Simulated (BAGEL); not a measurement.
# C3H4F2 (SMILES C=CC(F)F) at 4 levels

We compute a comparison of 4 runs (B3LYP/6-31G*, B3LYP/def2-SVP, PBE0/def2-SVP, RI-MP2/def2-SVP) of C3H4F2. 

The calculation is run with BAGEL 1.2.2.

2 further runs of the same task are left out: 2 set aside as unsound or not needed.

## 1. The structure to begin with

C3H4F2 has 9 atoms, charge 0, and is taken as a singlet. SMILES: `C=CC(F)F`. Geometry: relaxed at PBE0-D4/def2-TZVP. This is one conformer, not always the lowest.

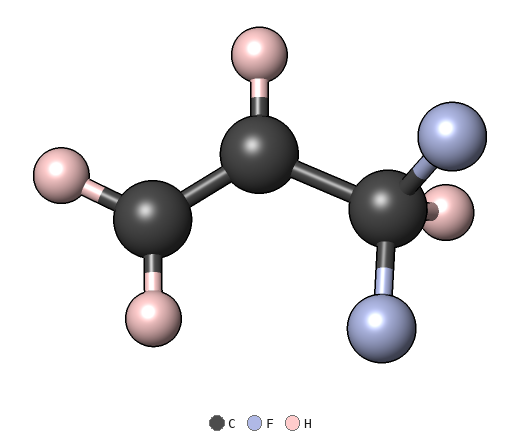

The structure, seen from a chosen angle (carbon dark grey, fluorine light blue, hydrogen pink).

## 2. A single-point energy at B3LYP/6-31G(d) (density fitting with qzvpp-jkfit, spherical functions) (run 1)

Input file input.json:

```json
{ "bagel": [

{
  "title": "molecule",
  "basis": "6-31gs.json",
  "df_basis": "qzvpp-jkfit",
  "angstrom": true,
  "geometry": [
    { "atom": "C", "xyz": [      -0.521900,      -0.520600,      -1.183700 ] },
    { "atom": "C", "xyz": [       0.228000,      -0.538200,      -0.095400 ] },
    { "atom": "C", "xyz": [       0.252000,       0.558900,       0.913000 ] },
    { "atom": "F", "xyz": [      -0.462400,       1.634000,       0.503400 ] },
    { "atom": "F", "xyz": [       1.535300,       0.972500,       1.112300 ] },
    { "atom": "H", "xyz": [      -1.169700,       0.318600,      -1.407000 ] },
    { "atom": "H", "xyz": [      -0.507700,      -1.345300,      -1.885700 ] },
    { "atom": "H", "xyz": [       0.877500,      -1.376400,       0.137500 ] },
    { "atom": "H", "xyz": [      -0.142500,       0.250400,       1.888600 ] }
  ]
},

{ "title": "ks", "xc_func": "b3lyp" },

{ "title": "print", "file": "orbitals.molden", "orbitals": true }

]}
```

The basis set 6-31G* is read from a file made from the Basis Set Exchange's data (not shown).

Launch:

```sh
$ BAGEL_NUM_THREADS=1 BAGEL input.json > input.out
```

Log:

```text
* using 1 threads per process

  ===============================================================
  ===============================================================

  *** Geometry ***

  { "atom" : "C", "xyz" : [     -0.986248,     -0.983791,     -2.236869 ] },
  { "atom" : "C", "xyz" : [      0.430858,     -1.017051,     -0.180280 ] },
  { "atom" : "C", "xyz" : [      0.476211,      1.056168,      1.725320 ] },
  { "atom" : "F", "xyz" : [     -0.873809,      3.087812,      0.951288 ] },
  { "atom" : "F", "xyz" : [      2.901297,      1.837759,      2.101942 ] },
  { "atom" : "H", "xyz" : [     -2.210413,      0.602067,     -2.658845 ] },
  { "atom" : "H", "xyz" : [     -0.959414,     -2.542249,     -3.563457 ] },
  { "atom" : "H", "xyz" : [      1.658235,     -2.601019,      0.259837 ] },
  { "atom" : "H", "xyz" : [     -0.269286,      0.473187,      3.568937 ] },

  Number of auxiliary basis functions:      451

  Since a DF basis is specified, we compute 2- and 3-index integrals:
    o Being stored without compression. Storage requirement is 0.022 GB

  Number of basis functions:       78
  Number of electrons      :       40

    * METHOD: MOLECULE                             0.20

  *** Kohn-Sham DFT ***

    * Removing 16865 points whose weight is below 1.00e-10
    * Grid points: 117289

  === Nuclear Repulsion ===
   176.6594452947

       - DIIS with orbital gradients will be used.

  === KS iteration (b3lyp / 6-31gs.json) ===
      0       -278.04651293          0.16118094           0.31
      1       -192.91739164          0.20499364           0.30
      2       -210.99881689          0.18580617           0.30
      3       -304.93134154          0.12223806           0.30
      4       -314.05356408          0.06916336           0.30
      5       -316.19865533          0.02028324           0.30
      6       -316.25292723          0.01746656           0.30
      7       -316.33633880          0.00828643           0.30
      8       -316.34836756          0.00673993           0.30
      9       -316.36891812          0.00094810           0.31
     10       -316.36928822          0.00013298           0.31
     11       -316.36929357          0.00007129           0.31
     12       -316.36929516          0.00003667           0.31
     13       -316.36929562          0.00001497           0.31
     14       -316.36929569          0.00000536           0.31
     15       -316.36929570          0.00000142           0.30
     16       -316.36929570          0.00000105           0.31
     17       -316.36929570          0.00000015           0.31
     18       -316.36929570          0.00000009           0.31
     19       -316.36929570          0.00000004           0.30
     20       -316.36929570          0.00000001           0.31
    * SCF iteration converged.

    * Permanent dipole moment:
           (    0.292432,     0.690295,     0.060246) a.u.

    * METHOD: KS                                   7.00

    * METHOD: PRINT                                0.02

  ===============================================================
```

It took 7.5 s on 1 thread of Arm Neoverse V1, shared host; peak memory 0.43 GiB.

## 3. The energy at B3LYP/def2-SVP (density fitting with qzvpp-jkfit) (run 2)

Input file job.json:

```json
{ "bagel": [

{
  "title": "molecule",
  "basis": "svp",
  "df_basis": "qzvpp-jkfit",
  "angstrom": true,
  "geometry": [
    { "atom": "C", "xyz": [   -0.521900,   -0.520600,   -1.183700 ] },
    { "atom": "C", "xyz": [    0.228000,   -0.538200,   -0.095400 ] },
    { "atom": "C", "xyz": [    0.252000,    0.558900,    0.913000 ] },
    { "atom": "F", "xyz": [   -0.462400,    1.634000,    0.503400 ] },
    { "atom": "F", "xyz": [    1.535300,    0.972500,    1.112300 ] },
    { "atom": "H", "xyz": [   -1.169700,    0.318600,   -1.407000 ] },
    { "atom": "H", "xyz": [   -0.507700,   -1.345300,   -1.885700 ] },
    { "atom": "H", "xyz": [    0.877500,   -1.376400,    0.137500 ] },
    { "atom": "H", "xyz": [   -0.142500,    0.250400,    1.888600 ] }
  ]
},
{
  "title": "ks",
  "xc_func": "b3lyp",
  "charge": 0
},
{
  "title": "print",
  "file": "orbitals.molden",
  "orbitals": true
}

]}
```

Launch:

```sh
$ BAGEL_NUM_THREADS=1 BAGEL job.json > job.out
```

Log:

```text
* using 1 threads per process

  ===============================================================
  ===============================================================

  *** Geometry ***

  { "atom" : "C", "xyz" : [     -0.986248,     -0.983791,     -2.236869 ] },
  { "atom" : "C", "xyz" : [      0.430858,     -1.017051,     -0.180280 ] },
  { "atom" : "C", "xyz" : [      0.476211,      1.056168,      1.725320 ] },
  { "atom" : "F", "xyz" : [     -0.873809,      3.087812,      0.951288 ] },
  { "atom" : "F", "xyz" : [      2.901297,      1.837759,      2.101942 ] },
  { "atom" : "H", "xyz" : [     -2.210413,      0.602067,     -2.658845 ] },
  { "atom" : "H", "xyz" : [     -0.959414,     -2.542249,     -3.563457 ] },
  { "atom" : "H", "xyz" : [      1.658235,     -2.601019,      0.259837 ] },
  { "atom" : "H", "xyz" : [     -0.269286,      0.473187,      3.568937 ] },

  Number of auxiliary basis functions:      451

  Since a DF basis is specified, we compute 2- and 3-index integrals:
    o Being stored without compression. Storage requirement is 0.029 GB

  Number of basis functions:       90
  Number of electrons      :       40

    * METHOD: MOLECULE                             0.21

  *** Kohn-Sham DFT ***

    * Removing 16865 points whose weight is below 1.00e-10
    * Grid points: 117289

  === Nuclear Repulsion ===
   176.6594452947

       - DIIS with orbital gradients will be used.

  === KS iteration (b3lyp / svp) ===
      0       -277.88742308          0.14218113           0.35
      1       -188.09967896          0.19294815           0.34
      2       -209.88247000          0.18567566           0.34
      3       -302.96703793          0.09753934           0.34
      4       -313.89072881          0.06308410           0.34
      5       -315.95277858          0.01854328           0.34
      6       -316.02031893          0.01585310           0.34
      7       -316.12861322          0.00507288           0.34
      8       -316.13948860          0.00226362           0.34
      9       -316.14196818          0.00053631           0.34
     10       -316.14210108          0.00010191           0.34
     11       -316.14210529          0.00005086           0.34
     12       -316.14210666          0.00001569           0.34
     13       -316.14210671          0.00001310           0.34
     14       -316.14210679          0.00000129           0.34
     15       -316.14210679          0.00000069           0.34
     16       -316.14210679          0.00000016           0.34
     17       -316.14210679          0.00000003           0.34
     18       -316.14210679          0.00000001           0.34
    * SCF iteration converged.

    * Permanent dipole moment:
           (    0.313571,     0.724951,     0.051455) a.u.

    * METHOD: KS                                   7.18

    * METHOD: PRINT                                0.02

  ===============================================================
```

It took 7.8 s on 1 thread of Arm Neoverse V1, shared host; peak memory 0.48 GiB.

## 4. The energy at PBE0/def2-SVP (density fitting with qzvpp-jkfit) (run 3)

Input file input.json:

```json
{ "bagel" : [

{
  "title" : "molecule",
  "basis" : "svp",
  "df_basis" : "qzvpp-jkfit",
  "angstrom" : "true",
  "geometry" : [
    { "atom" : "C", "xyz" : [      -0.521900,      -0.520600,      -1.183700 ] },
    { "atom" : "C", "xyz" : [       0.228000,      -0.538200,      -0.095400 ] },
    { "atom" : "C", "xyz" : [       0.252000,       0.558900,       0.913000 ] },
    { "atom" : "F", "xyz" : [      -0.462400,       1.634000,       0.503400 ] },
    { "atom" : "F", "xyz" : [       1.535300,       0.972500,       1.112300 ] },
    { "atom" : "H", "xyz" : [      -1.169700,       0.318600,      -1.407000 ] },
    { "atom" : "H", "xyz" : [      -0.507700,      -1.345300,      -1.885700 ] },
    { "atom" : "H", "xyz" : [       0.877500,      -1.376400,       0.137500 ] },
    { "atom" : "H", "xyz" : [      -0.142500,       0.250400,       1.888600 ] }
  ]
},

{ "title" : "ks", "xc_func" : "pbe0" },

{ "title" : "print", "file" : "orbitals.molden", "orbitals" : "true" }

]}
```

Launch:

```sh
$ BAGEL_NUM_THREADS=1 BAGEL input.json > input.out
```

Log:

```text
* using 1 threads per process

  ===============================================================
  ===============================================================

  *** Geometry ***

  { "atom" : "C", "xyz" : [     -0.986248,     -0.983791,     -2.236869 ] },
  { "atom" : "C", "xyz" : [      0.430858,     -1.017051,     -0.180280 ] },
  { "atom" : "C", "xyz" : [      0.476211,      1.056168,      1.725320 ] },
  { "atom" : "F", "xyz" : [     -0.873809,      3.087812,      0.951288 ] },
  { "atom" : "F", "xyz" : [      2.901297,      1.837759,      2.101942 ] },
  { "atom" : "H", "xyz" : [     -2.210413,      0.602067,     -2.658845 ] },
  { "atom" : "H", "xyz" : [     -0.959414,     -2.542249,     -3.563457 ] },
  { "atom" : "H", "xyz" : [      1.658235,     -2.601019,      0.259837 ] },
  { "atom" : "H", "xyz" : [     -0.269286,      0.473187,      3.568937 ] },

  Number of auxiliary basis functions:      451

  Since a DF basis is specified, we compute 2- and 3-index integrals:
    o Being stored without compression. Storage requirement is 0.029 GB

  Number of basis functions:       90
  Number of electrons      :       40

    * METHOD: MOLECULE                             0.21

  *** Kohn-Sham DFT ***

    * Removing 16865 points whose weight is below 1.00e-10
    * Grid points: 117289

  === Nuclear Repulsion ===
   176.6594452947

       - DIIS with orbital gradients will be used.

  === KS iteration (pbe0 / svp) ===
      0       -277.57760261          0.14191731           0.34
      1       -188.96198823          0.19076138           0.33
      2       -211.84178979          0.18264563           0.33
      3       -303.35532142          0.09756057           0.33
      4       -311.93001377          0.07945670           0.32
      5       -315.69756992          0.01401592           0.32
      6       -315.76355072          0.00946104           0.33
      7       -315.80585738          0.00328421           0.33
      8       -315.80979086          0.00168610           0.33
      9       -315.81119365          0.00055503           0.33
     10       -315.81135296          0.00012245           0.33
     11       -315.81136040          0.00002782           0.33
     12       -315.81136076          0.00001288           0.33
     13       -315.81136084          0.00000476           0.33
     14       -315.81136085          0.00000096           0.33
     15       -315.81136085          0.00000047           0.33
     16       -315.81136085          0.00000014           0.33
     17       -315.81136085          0.00000003           0.33
     18       -315.81136085          0.00000001           0.33
     19       -315.81136085          0.00000001           0.33
    * SCF iteration converged.

    * Permanent dipole moment:
           (    0.322940,     0.739654,     0.052234) a.u.

    * METHOD: KS                                   7.22

    * METHOD: PRINT                                0.02

  ===============================================================
```

Wall time 7.8 s (1 thread of Arm Neoverse V1, shared host); peak memory 0.48 GiB.

## 5. A single-point energy at RI-MP2/def2-SVP (density fitting with qzvpp-jkfit) (run 4)

Changes to input.json since step 4:

```diff
@@ -6,3 +6,3 @@
   "df_basis" : "qzvpp-jkfit",
-  "angstrom" : "true",
+  "angstrom" : true,
   "geometry" : [
@@ -20,5 +20,10 @@
 
-{ "title" : "ks", "xc_func" : "pbe0" },
+{
+  "title" : "hf"
+},
 
-{ "title" : "print", "file" : "orbitals.molden", "orbitals" : "true" }
+{
+  "title" : "mp2",
+  "ncore" : 5
+}
```

Launch:

```sh
$ BAGEL_NUM_THREADS=1 BAGEL input.json > input.out
```

Log:

```text
* using 1 threads per process

  ===============================================================
  ===============================================================

  *** Geometry ***

  { "atom" : "C", "xyz" : [     -0.986248,     -0.983791,     -2.236869 ] },
  { "atom" : "C", "xyz" : [      0.430858,     -1.017051,     -0.180280 ] },
  { "atom" : "C", "xyz" : [      0.476211,      1.056168,      1.725320 ] },
  { "atom" : "F", "xyz" : [     -0.873809,      3.087812,      0.951288 ] },
  { "atom" : "F", "xyz" : [      2.901297,      1.837759,      2.101942 ] },
  { "atom" : "H", "xyz" : [     -2.210413,      0.602067,     -2.658845 ] },
  { "atom" : "H", "xyz" : [     -0.959414,     -2.542249,     -3.563457 ] },
  { "atom" : "H", "xyz" : [      1.658235,     -2.601019,      0.259837 ] },
  { "atom" : "H", "xyz" : [     -0.269286,      0.473187,      3.568937 ] },

  Number of auxiliary basis functions:      451

  Since a DF basis is specified, we compute 2- and 3-index integrals:
    o Being stored without compression. Storage requirement is 0.029 GB

  Number of basis functions:       90
  Number of electrons      :       40

    * METHOD: MOLECULE                             0.21

  *** RHF ***

  === Nuclear Repulsion ===
   176.6594452947

      * DIIS with orbital gradients will be used.

  === RHF iteration (svp) ===
      0       -314.33842711          0.01753664           0.05
      1       -314.48664383          0.01008579           0.05
      2       -314.53703776          0.00156381           0.05
      3       -314.53875882          0.00048164           0.05
      4       -314.53888881          0.00007732           0.05
      5       -314.53889588          0.00003532           0.05
      6       -314.53889685          0.00001393           0.05
      7       -314.53889709          0.00000293           0.05
      8       -314.53889710          0.00000115           0.05
      9       -314.53889710          0.00000052           0.05
     10       -314.53889710          0.00000018           0.05
     11       -314.53889710          0.00000008           0.05
     12       -314.53889710          0.00000002           0.05
     13       -314.53889710          0.00000001           0.05
    * SCF iteration converged.

    * Permanent dipole moment:
           (    0.405651,     0.880187,     0.069895) a.u.

    * METHOD: HF                                   0.83

  *** RHF ***

  === Nuclear Repulsion ===
   176.6594452947

      * DIIS with orbital gradients will be used.

  === RHF iteration (svp) ===
      0       -314.53889710          0.00000000           0.05
    * SCF iteration converged.

    * Permanent dipole moment:
           (    0.405651,     0.880187,     0.069895) a.u.

  === DF-MP2 calculation ===

    * freezing 5 orbitals
    * 3-index integral transformation done
    * assembly done

      MP2 correlation energy:   -0.7630249727      0.05

      MP2 total energy:       -315.3019220755

    * METHOD: MP2                                  0.16

  ===============================================================
```

It took 1.4 s on 1 thread of Arm Neoverse V1, shared host; peak memory 0.12 GiB.

## 6. Overview of the runs

| run | level | frozen core orbitals | energy (Eh) | dipole moment (D) | HOMO energy (eV) | LUMO energy (eV) | wall time |
| --- | --- | --- | --- | --- | --- | --- | --- |
| 1 | B3LYP/6-31G* (density fitting with qzvpp-jkfit, spherical functions) | – | -316.369296 | 1.91 | -7.77 | -0.13 | 7.5 s |
| 2 | B3LYP/def2-SVP (density fitting with qzvpp-jkfit) | – | -316.142107 | 2.01 | -8.04 | -0.46 | 7.8 s |
| 3 | PBE0/def2-SVP (density fitting with qzvpp-jkfit) | – | -315.811361 | 2.06 | -8.33 | -0.27 | 7.8 s |
| 4 | RI-MP2/def2-SVP (density fitting with qzvpp-jkfit) | 5 | -315.301922 | – | – | – | 1.4 s |

## 7. Results

```
                                          quantity          value
                               run 4: total energy  -315.30192 Eh
run 4: correlation energy (5 core orbitals frozen)     -763.0 mEh
```

What this shows: Over runs 1, 2, 3 the dipole moment (its size) runs from 1.91 D (B3LYP/6-31G*) to 2.06 D (PBE0/def2-SVP). The two ends differ in method and basis. Over runs 1, 2, 3 the HOMO–LUMO gap runs from 7.58 eV (B3LYP/def2-SVP) to 8.06 eV (PBE0/def2-SVP). Totals of different functionals can't be ranked against each other. All runs together took 24 s, the longest 7.8 s.
